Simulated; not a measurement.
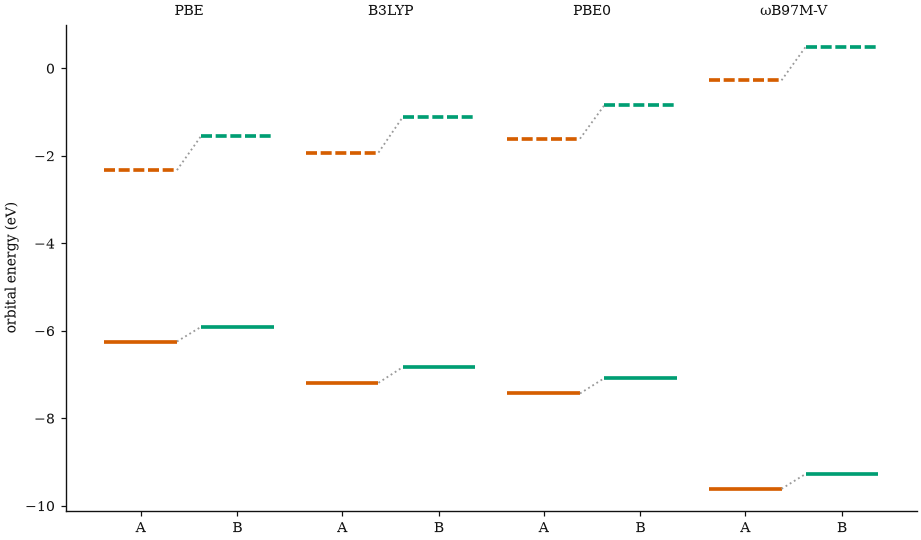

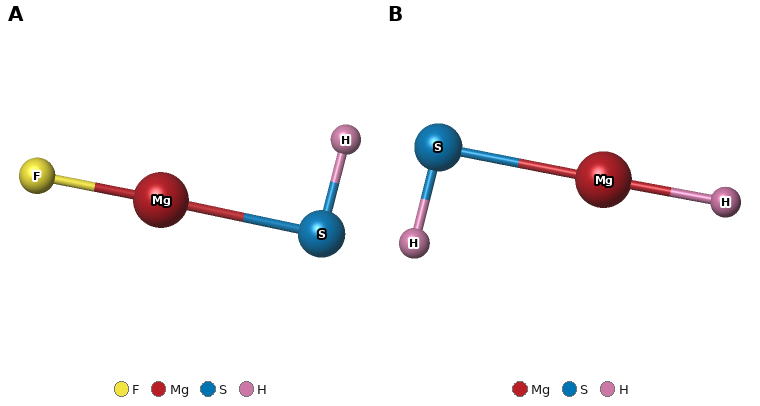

One change: A, MgHSF (SMILES [F][Mg][SH]), becomes B, MgH₂S (SMILES [MgH][SH]). F on Mg is replaced by H. HOMO (solid) and LUMO (dashed) computed in def2-TZVPP at PBE0-D4/def2-TZVP geometries, both minima by their frequencies, gas phase. Empty levels above zero depend strongly on the basis.

Q: What does the change do to HOMO and LUMO?

A: PBE: the HOMO rises by 0.34 eV, the LUMO rises by 0.78 eV, and the separation goes from 3.92 to 4.36 eV. B3LYP: the HOMO rises by 0.36 eV, the LUMO rises by 0.81 eV, and the separation goes from 5.26 to 5.72 eV. PBE0: the HOMO rises by 0.35 eV, the LUMO rises by 0.76 eV, and the separation goes from 5.82 to 6.24 eV. ωB97M-V: the HOMO rises by 0.34 eV, the LUMO rises by 0.77 eV, and the separation goes from 9.34 to 9.76 eV.

Q: Do the functionals agree on the effect?

A: They agree on the direction for both levels; the HOMO shift lies between 0.34 and 0.36 eV and the LUMO shift between 0.76 and 0.81 eV, while the separations themselves differ by up to 5.4 eV between functionals.
